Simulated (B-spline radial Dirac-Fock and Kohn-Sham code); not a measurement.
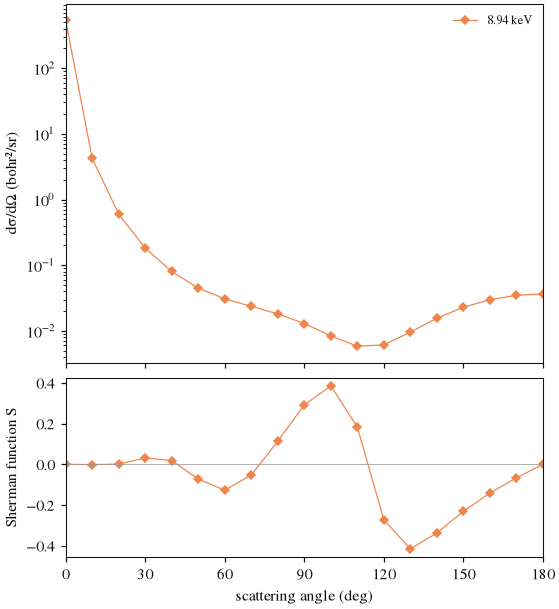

Differential cross section for elastic electron scattering and the Sherman function against angle at 8.94 keV, computed at the marked angles. It refers to atomic Es. The calculation used Dirac partial waves in the static Dirac–Fock field with Furness–McCarthy exchange, no polarisation or absorption (a B-spline radial code).

By what factor does the cross section at 8.94 keV drop from 0° to 180°?

Answer. From 535 to 0.037 bohr²/sr, a factor of 15000.

Where are the minima at 8.94 keV?

Answer. Near 110° (0.0058 bohr²/sr), to the spacing of the grid.

What does this calculation give for the integrated and first transport cross sections at 8.94 keV, and for the share scattered backwards?

Answer. 4.25 and 0.249 bohr²; 1.8 % goes into the backward hemisphere.
